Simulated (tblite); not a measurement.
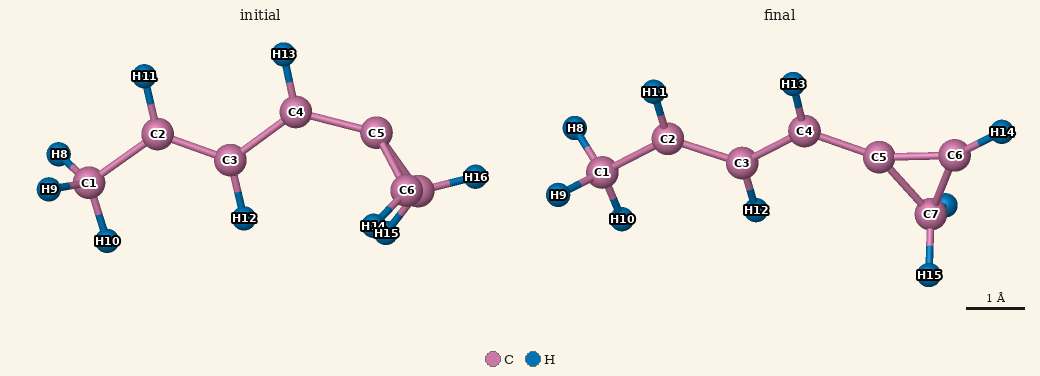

The structure of C7H9 (multiplicity 2) before (left) and after (right) a relaxation, at one scale.

A ball-and-stick model, seen from a free direction.

The calculation used tblite, GFN2-xTB geometry optimisation, gas phase. 

Summarise the run.

The largest move after the best rigid fit is that of H14, 2.50 Å. Largest moves by element: H 2.50 Å, C 0.81 Å. Near-neighbour distances that change, for instance: C5–C7 1.429 → 1.500 Å, C4–C5 1.435 → 1.372 Å, C6–C7 1.434 → 1.487 Å, C3–C4 1.461 → 1.410 Å. Among the angles between lasting bonds that change: C5–C6–H14 123.6° → 151.0°, C4–C5–C6 124.7° → 152.2°, C4–C5–C7 131.3° → 144.9°. After 132 geometry steps the energy has fallen by 196.4 kJ/mol.

Cost: the GFN2-xTB geometry optimisation behind this (16 atoms in its input) needed 0.74 s on one thread of Arm Neoverse V1, with a peak memory of 0.18 GiB. The host was shared with other jobs.
